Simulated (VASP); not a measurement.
# A VASP study of WSe2 (r2SCAN + rVV10): structure first, properties next, part 6 of 11

Aim: relax WSe2 with r2SCAN + rVV10, compute its properties on that cell and hold them against experiment. The start is a cell from a database of measured crystal structures.

VASP 6.6.1, plane waves and PAW; the level of theory is named at each step.

So far, gap on the k-mesh (eV): step 2 (relaxing cell and atoms (r2SCAN + rVV10)) 1.24; step 6 (density of states (r2SCAN + rVV10)) 1.17.

The database entry behind the starting cell differs from later determinations by our own check (a about 0.2 % long), so it need not match the best structure at ambient conditions.

**7. Vibrations at Γ (r2SCAN + rVV10) (continued)**

Level of this step: r2SCAN with rVV10; plane waves and PAW (W, Se) (VASP).

Parts of OUTCAR (step 7):

```text
   NELECT =      36.0000    total number of electrons

 E-fermi :   5.1196

 k-point     1 :       0.0000    0.0000    0.0000
  band No.  band energies     occupation
    ...
     14       3.2824      2.00000
     15       3.2824      2.00000
     16       3.6334      2.00000
     17       3.8311      2.00000
     18       4.8900      2.00000
     19       7.6810      0.00000
     20       7.6810      0.00000
     21       7.7243      0.00000
     22       7.7243      0.00000
     23       7.7878      0.00000
    ...

  Total       -0.1150822     -0.1150822     -0.4451969      0.0000000      0.0000000      0.0000000
  in kB       -1.4882341     -1.4882341     -5.7572538      0.0000000      0.0000000      0.0000000
  external PRESSURE =      -2.9112407 kB  Pullay stress =       0.0000000 kB

 POSITION                                       TOTAL-FORCE (eV/Angst)
 -----------------------------------------------------------------------------------
     -0.00000      1.90363      3.28981        -0.000000      0.000000     -0.000144
      1.64859      0.95181      9.86943        -0.000000      0.000000     -0.218756
     -0.00000      1.90363      8.18934         0.000000     -0.000000      0.251462
      1.64859      0.95181      1.62472        -0.000000     -0.000000     -0.000533
     -0.00000      1.90363     11.53452        -0.000000      0.000000     -0.027324
      1.64859      0.95181      4.95490         0.000000     -0.000000     -0.004706
 -----------------------------------------------------------------------------------
    total drift:                               -0.000000     -0.000000      0.000161

  FREE ENERGIE OF THE ION-ELECTRON SYSTEM (eV)
  ---------------------------------------------------
  free  energy   TOTEN  =      -163.0238564635 eV

  energy  without entropy=     -163.0238564635  energy(sigma->0) =     -163.02385646

 Eigenvectors and eigenvalues of the dynamical matrix
 ----------------------------------------------------

   1 f  =    9.315551 THz    58.531336 2PiTHz  310.733349 cm-1    38.526008 meV
             X         Y         Z           dx          dy          dz
     -0.000000  1.903629  3.289810     0.000000   -0.000000   -0.475528
      1.648591  0.951815  9.869429    -0.000000   -0.000000    0.475528
     -0.000000  1.903629  8.204342     0.000000    0.000000   -0.370050
      1.648591  0.951815  1.624723    -0.000000    0.000000    0.370050
     -0.000000  1.903629 11.534517     0.000000    0.000000   -0.370050
      1.648591  0.951815  4.954897    -0.000000    0.000000    0.370050

   2 f  =    9.244524 THz    58.085058 2PiTHz  308.364134 cm-1    38.232263 meV
             X         Y         Z           dx          dy          dz
     -0.000000  1.903629  3.289810    -0.000000    0.000000    0.480640
      1.648591  0.951815  9.869429    -0.000000   -0.000000    0.480640
     -0.000000  1.903629  8.204342     0.000000    0.000000   -0.366732
      1.648591  0.951815  1.624723     0.000000   -0.000000   -0.366732
     -0.000000  1.903629 11.534517     0.000000    0.000000   -0.366732
      1.648591  0.951815  4.954897     0.000000   -0.000000   -0.366732

   3 f  =    7.704444 THz    48.408450 2PiTHz  256.992595 cm-1    31.863007 meV
             X         Y         Z           dx          dy          dz
     -0.000000  1.903629  3.289810     0.000000   -0.000000    0.000000
      1.648591  0.951815  9.869429     0.000000    0.000000    0.000000
     -0.000000  1.903629  8.204342    -0.000000   -0.000000    0.500000
      1.648591  0.951815  1.624723    -0.000000    0.000000    0.500000
     -0.000000  1.903629 11.534517    -0.000000   -0.000000   -0.500000
      1.648591  0.951815  4.954897    -0.000000    0.000000   -0.500000

   4 f  =    7.590727 THz    47.693943 2PiTHz  253.199390 cm-1    31.392709 meV
             X         Y         Z           dx          dy          dz
     -0.000000  1.903629  3.289810     0.000000   -0.000000    0.000000
[...]
1.648591  0.951815  1.624723    -0.000003    0.367488   -0.000000
     -0.000000  1.903629 11.534517     0.000003   -0.367488    0.000000
      1.648591  0.951815  4.954897    -0.000003    0.367488    0.000000

   8 f  =    7.446310 THz    46.786543 2PiTHz  248.382153 cm-1    30.795448 meV
             X         Y         Z           dx          dy          dz
     -0.000000  1.903629  3.289810    -0.479484   -0.000004   -0.000000
      1.648591  0.951815  9.869429     0.479484    0.000004   -0.000000
     -0.000000  1.903629  8.204342    -0.367488   -0.000003   -0.000000
      1.648591  0.951815  1.624723     0.367488    0.000003    0.000000
     -0.000000  1.903629 11.534517    -0.367488   -0.000003    0.000000
      1.648591  0.951815  4.954897     0.367488    0.000003   -0.000000

   9 f  =    5.293069 THz    33.257332 2PiTHz  176.557768 cm-1    21.890363 meV
             X         Y         Z           dx          dy          dz
     -0.000000  1.903629  3.289810    -0.000000    0.000000    0.000000
      1.648591  0.951815  9.869429    -0.000000   -0.000000   -0.000000
     -0.000000  1.903629  8.204342    -0.000002    0.500000   -0.000000
      1.648591  0.951815  1.624723    -0.000002    0.500000    0.000000
     -0.000000  1.903629 11.534517     0.000002   -0.500000    0.000000
      1.648591  0.951815  4.954897     0.000002   -0.500000    0.000000

  10 f  =    5.293069 THz    33.257332 2PiTHz  176.557768 cm-1    21.890363 meV
             X         Y         Z           dx          dy          dz
     -0.000000  1.903629  3.289810    -0.000000   -0.000000   -0.000000
      1.648591  0.951815  9.869429    -0.000000   -0.000000    0.000000
     -0.000000  1.903629  8.204342    -0.500000   -0.000002   -0.000000
      1.648591  0.951815  1.624723    -0.500000   -0.000002    0.000000
     -0.000000  1.903629 11.534517     0.500000    0.000002   -0.000000
      1.648591  0.951815  4.954897     0.500000    0.000002   -0.000000

  11 f  =    5.247879 THz    32.973398 2PiTHz  175.050412 cm-1    21.703475 meV
             X         Y         Z           dx          dy          dz
     -0.000000  1.903629  3.289810    -0.000000   -0.000000   -0.000000
      1.648591  0.951815  9.869429     0.000000   -0.000000   -0.000000
     -0.000000  1.903629  8.204342    -0.000007    0.500000   -0.000000
      1.648591  0.951815  1.624723     0.000007   -0.500000   -0.000000
     -0.000000  1.903629 11.534517     0.000007   -0.500000    0.000000
      1.648591  0.951815  4.954897    -0.000007    0.500000   -0.000000

  12 f  =    5.247879 THz    32.973398 2PiTHz  175.050412 cm-1    21.703475 meV
             X         Y         Z           dx          dy          dz
     -0.000000  1.903629  3.289810    -0.000000    0.000000    0.000000
      1.648591  0.951815  9.869429    -0.000000   -0.000000    0.000000
     -0.000000  1.903629  8.204342    -0.500000   -0.000007   -0.000000
      1.648591  0.951815  1.624723     0.500000    0.000007    0.000000
     -0.000000  1.903629 11.534517     0.500000    0.000007   -0.000000
      1.648591  0.951815  4.954897    -0.500000   -0.000007    0.000000

  13 f  =    1.122200 THz     7.050990 2PiTHz   37.432560 cm-1     4.641044 meV
             X         Y         Z           dx          dy          dz
     -0.000000  1.903629  3.289810    -0.000000   -0.000000    0.523329
      1.648591  0.951815  9.869429     0.000000   -0.000000   -0.523329
     -0.000000  1.903629  8.204342     0.000000   -0.000000   -0.336249
      1.648591  0.951815  1.624723    -0.000000   -0.000000    0.336249
     -0.000000  1.903629 11.534517     0.000000   -0.000000   -0.336249
      1.648591  0.951815  4.954897    -0.000000   -0.000000    0.336249
    [... 42 further lines ...]
      1.648591  0.951815  1.624723     0.000000   -0.000000    0.339864
     -0.000000  1.903629 11.534517     0.000000   -0.000000    0.339864
      1.648591  0.951815  4.954897     0.000000   -0.000000    0.339864

 ELASTIC MODULI CONTR FROM IONIC RELAXATION (kBar)
 Direction    XX          YY          ZZ          XY          YZ          ZX
 --------------------------------------------------------------------------------
 XX        -397.4369   -259.9403   -881.0636      0.0000      0.0000     -0.0000
 YY        -259.9403   -397.4369   -881.0636     -0.0000      0.0000      0.0000
 ZZ        -881.0636   -881.0636  -2361.7284     -0.0000     -0.0000     -0.0000
 XY           0.0000     -0.0000     -0.0000    -68.7483     -0.0000      0.0000
 YZ           0.0000     -0.0000     -0.0000     -0.0000  -1178.9649      0.0000
 ZX          -0.0000      0.0000     -0.0000     -0.0000      0.0000  -1178.9691
 --------------------------------------------------------------------------------

[... 9 parts as in an earlier step ...]

[... 8 further parts left out ...]
```

The last energy, forces, stress and levels in OUTCAR belong to the last displaced cell, not to the cell of POSCAR.

This step gave:

```yaml
bands: 24
irreducible_k_points: 24
pressure_of_the_cell: 0.03754 GPa
largest_force_of_the_cell: 5.13e-5 eV/Å
```

Transverse limit, no LO-TO splitting. Modes at Γ, with each element's share of the kinetic energy:

```csv
mode,frequency (cm⁻¹),symmetry,W %,Se %
1,0.0,acoustic,54,46
2,0.0,acoustic,54,46
3,0.0,acoustic,54,46
4,21.4,E2g,54,46
5,21.4,E2g,54,46
6,37.4,Bg,55,45
7,175.1,E2u,0,100
8,175.1,E2u,0,100
9,176.6,E1g,0,100
10,176.6,E1g,0,100
11,248.4,E2g,46,54
12,248.4,E2g,46,54
13,248.4,E1u,46,54
14,248.4,E1u,46,54
15,253.2,Bu,0,100
16,257.0,A1g,0,100
17,308.4,A2u,46,54
18,310.7,Bg,45,55
```

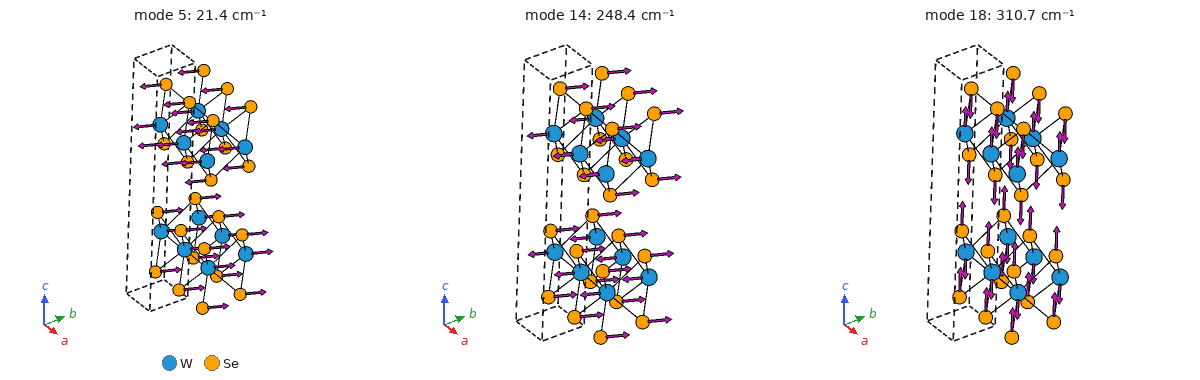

Displacement patterns of modes 5, 14 and 18 at Γ; arrows are exaggerated. 3×2×1 cells are drawn.

The three acoustic modes come out at zero, and all others are real. By the characters of their eigenvectors the optical modes sort into (cm⁻¹) Raman active: E2g 21, E1g 177, E2g 248, A1g 257; infrared active: E1u 248, A2u 308; silent: Bg 37, E2u 175, Bu 253, Bg 311. B labels carry no number here, since it depends on the setting of the axes. With a centre of inversion no mode is active in both.

**8. Volume scan with r2SCAN + rVV10**

An equation of state needs energies on both sides of the minimum, all on one mesh and cutoff.

File INCAR:

```
SYSTEM = WSe2
PREC = Accurate
ENCUT = 400
EDIFF = 1E-06
NELM = 100
ISMEAR = 0
SIGMA = 0.05
LREAL = .FALSE.
ALGO = Normal
METAGGA = R2SCAN
LUSE_VDW = .TRUE.
IVDW_NL = 2
BPARAM = 11.95
CPARAM = 0.0093
LASPH = .TRUE.
NBANDS = 24
LORBIT = 11
LWAVE = .FALSE.
LCHARG = .FALSE.
KPAR = 4
ISIF = 2
```

File POSCAR:

```
WSe2
1.0
    3.2298740977      0.0000000000      0.0000000000
   -1.6149370489      2.7971530197      0.0000000000
    0.0000000000      0.0000000000     12.8906079907
W Se
2 4
Direct
    0.3333333333      0.6666666667      0.2500000000
    0.6666666667      0.3333333333      0.7500000000
    0.3333333333      0.6666666667      0.6234663120
    0.6666666667      0.3333333333      0.1234663120
    0.3333333333      0.6666666667      0.8765336880
    0.6666666667      0.3333333333      0.3765336880
```

File KPOINTS:

```
Automatic mesh
0
Gamma
9 9 2
0 0 0
```

The projector-augmented-wave data sets are W and Se (PBE family, release 64).

Run with:

```
mpirun -np 4 vasp_std
```

The log of the run:

```text
[... set-up lines as in an earlier step ...]
 entering main loop
       N       E                     dE             d eps       ncg     rms          rms(c)
Total rVV10 correction in eV:      0.6777160    50.8315464
Total rVV10 correction in eV:      0.6777160    50.8315464
Total rVV10 correction in eV:      0.6777160    50.8315464
Total rVV10 correction in eV:      0.6777160    50.8315464
DAV:   1     0.466568482532E+02    0.46657E+02   -0.14186E+04  1152   0.111E+03
DAV:   2    -0.155046116371E+03   -0.20170E+03   -0.19212E+03  1576   0.250E+02
DAV:   3    -0.167428039701E+03   -0.12382E+02   -0.12284E+02  1504   0.637E+01
DAV:   4    -0.167647706706E+03   -0.21967E+00   -0.21922E+00  1544   0.897E+00
DAV:   5    -0.167652285364E+03   -0.45787E-02   -0.45764E-02  1544   0.106E+00    0.327E+01
Total rVV10 correction in eV:      0.6811111    50.8315466
Total rVV10 correction in eV:      0.6811111    50.8315466
Total rVV10 correction in eV:      0.6811111    50.8315466
Total rVV10 correction in eV:      0.6811111    50.8315466
DAV:   6    -0.163039632544E+03    0.46127E+01   -0.74340E+00  1616   0.142E+01    0.150E+01
Total rVV10 correction in eV:      0.6840849    50.8315466
Total rVV10 correction in eV:      0.6840849    50.8315466
Total rVV10 correction in eV:      0.6840849    50.8315466
Total rVV10 correction in eV:      0.6840849    50.8315466
DAV:   7    -0.162935564949E+03    0.10407E+00   -0.37754E+00  1536   0.112E+01    0.878E+00
Total rVV10 correction in eV:      0.6916322    50.8315466
Total rVV10 correction in eV:      0.6916322    50.8315466
Total rVV10 correction in eV:      0.6916322    50.8315466
Total rVV10 correction in eV:      0.6916322    50.8315466
DAV:   8    -0.162794800400E+03    0.14076E+00   -0.54277E-01  1560   0.487E+00    0.972E-01
Total rVV10 correction in eV:      0.6943261    50.8315466
Total rVV10 correction in eV:      0.6943261    50.8315466
Total rVV10 correction in eV:      0.6943261    50.8315466
Total rVV10 correction in eV:      0.6943261    50.8315466
DAV:   9    -0.162792779756E+03    0.20206E-02   -0.62602E-02  1520   0.146E+00    0.864E-01
Total rVV10 correction in eV:      0.6975948    50.8315466
Total rVV10 correction in eV:      0.6975948    50.8315466
Total rVV10 correction in eV:      0.6975948    50.8315466
Total rVV10 correction in eV:      0.6975948    50.8315466
DAV:  10    -0.162794712334E+03   -0.19326E-02   -0.13510E-02  1408   0.685E-01    0.270E-01
Total rVV10 correction in eV:      0.6968681    50.8315466
Total rVV10 correction in eV:      0.6968681    50.8315466
Total rVV10 correction in eV:      0.6968681    50.8315466
Total rVV10 correction in eV:      0.6968681    50.8315466
DAV:  11    -0.162794528107E+03    0.18423E-03   -0.60027E-04  1488   0.157E-01    0.383E-01
Total rVV10 correction in eV:      0.6975164    50.8315466
Total rVV10 correction in eV:      0.6975164    50.8315466
Total rVV10 correction in eV:      0.6975164    50.8315466
Total rVV10 correction in eV:      0.6975164    50.8315466
DAV:  12    -0.162794585734E+03   -0.57627E-04   -0.22287E-04  1544   0.955E-02    0.671E-02
Total rVV10 correction in eV:      0.6974191    50.8315466
Total rVV10 correction in eV:      0.6974191    50.8315466
Total rVV10 correction in eV:      0.6974191    50.8315466
Total rVV10 correction in eV:      0.6974191    50.8315466
DAV:  13    -0.162794587765E+03   -0.20314E-05   -0.52519E-05  1552   0.455E-02    0.291E-02
Total rVV10 correction in eV:      0.6974431    50.8315466
Total rVV10 correction in eV:      0.6974431    50.8315466
Total rVV10 correction in eV:      0.6974431    50.8315466
Total rVV10 correction in eV:      0.6974431    50.8315466
DAV:  14    -0.162794588333E+03   -0.56749E-06   -0.38967E-06  1408   0.126E-02
Total rVV10 correction in eV:      0.6974375    50.8315466
Total rVV10 correction in eV:      0.6974375    50.8315466
Total rVV10 correction in eV:      0.6974375    50.8315466
Total rVV10 correction in eV:      0.6974375    50.8315466
Total rVV10 correction in eV:      0.6974541    50.8315466
Total rVV10 correction in eV:      0.6974541    50.8315466
Total rVV10 correction in eV:      0.6974541    50.8315466
Total rVV10 correction in eV:      0.6974541    50.8315466
   1 F= -.16279459E+03 E0= -.16279459E+03  d E =-.437769E-13
```

Wall time 97 s (4 MPI ranks of Intel Xeon 6975P-C (Granite Rapids), shared host); peak memory 1.6 GiB.

From OUTCAR (step 8):

```text
   ENCUT  =  400.0 eV  29.40 Ry    5.42 a.u.   5.27  5.27 21.02*2*pi/ulx,y,z

   NELECT =      36.0000    total number of electrons

 E-fermi :   5.8398

 k-point     1 :       0.0000    0.0000    0.0000
  band No.  band energies     occupation
    ...
     14       3.8288      2.00000
     15       3.8288      2.00000
     16       4.3063      2.00000
     17       4.3327      2.00000
     18       5.6047      2.00000
     19       8.5448      0.00000
     20       8.5448      0.00000
     21       8.5885      0.00000
     22       8.5885      0.00000
     23       8.7272      0.00000
    ...

  Total        7.1503045      7.1503045      8.2812612     -0.0000000     -0.0000000      0.0000000
  in kB       98.3693721     98.3693721    113.9283599     -0.0000000     -0.0000000      0.0000000
  external PRESSURE =     103.5557014 kB  Pullay stress =       0.0000000 kB

 POSITION                                       TOTAL-FORCE (eV/Angst)
 -----------------------------------------------------------------------------------
     -0.00000      1.86477      3.22265         0.000000      0.000000      0.000000
      1.61494      0.93238      9.66796         0.000000      0.000000      0.000000
     -0.00000      1.86477      8.03686         0.000000      0.000000     -1.166085
      1.61494      0.93238      1.59156        -0.000000     -0.000000     -1.166085
     -0.00000      1.86477     11.29905         0.000000      0.000000      1.166085
      1.61494      0.93238      4.85375        -0.000000     -0.000000      1.166085
 -----------------------------------------------------------------------------------
    total drift:                               -0.000000      0.000000     -0.000000

  FREE ENERGIE OF THE ION-ELECTRON SYSTEM (eV)
  ---------------------------------------------------
  free  energy   TOTEN  =      -162.7945883329 eV

  energy  without entropy=     -162.7945883329  energy(sigma->0) =     -162.79458833

[... 3 parts as in an earlier step ...]

[... 13 further parts left out ...]
```

The scan keeps the cell's shape and the fractional positions fixed.

This step gave:

```
free energy (TOTEN)    : -162.7946 eV
Fermi energy           : 5.840 eV
pressure               : 10.36 GPa
conduction bottom at k : 0.2222, 0.1111, 0
least direct gap at k  : 0.3333, 0.3333, 0
gap on the k-mesh      : 1.223 eV
```

Force by atom:

```csv
atom,x (eV/Å),y (eV/Å),z (eV/Å),size
W1,0.00,0.00,0.00,0.00
W2,0.00,0.00,0.00,0.00
Se3,0.00,0.00,-1.17,1.17
Se4,0.00,0.00,-1.17,1.17
Se5,0.00,0.00,1.17,1.17
Se6,0.00,0.00,1.17,1.17
```

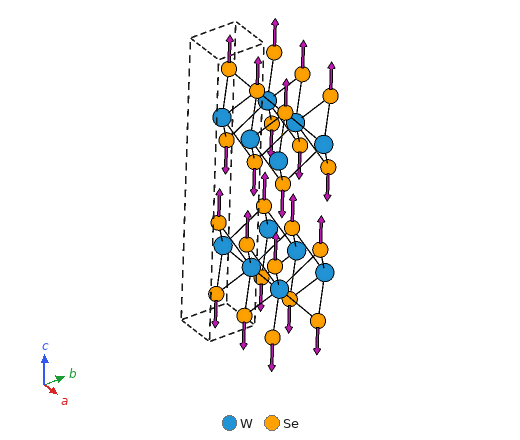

Force as arrows, the longest 1.17 eV/Å. 3×2×1 cells are drawn.

The pressure here is 10.36 GPa.

(Continued in part 7 of 11.)

[Lines on the potential files, build, host, timing and source positions are cut from VASP's logs without a mark.]

[Logs are printed without paths, hosts, clocks, repeated set-up lines and the standing remarks that a program may print on its own settings, such as how far it seeks lower states.]

[Hosts, paths, dates, database ids (printed as entryN), source tags and the programs' standing remarks are cut or masked in the printed files.]

[A measured line is paired with the nearest computed mode of its activity, which favours agreement.]

[In band tables of VASP the shares of atoms and orbitals are scaled to a sum of 1 inside the atoms' spheres.]
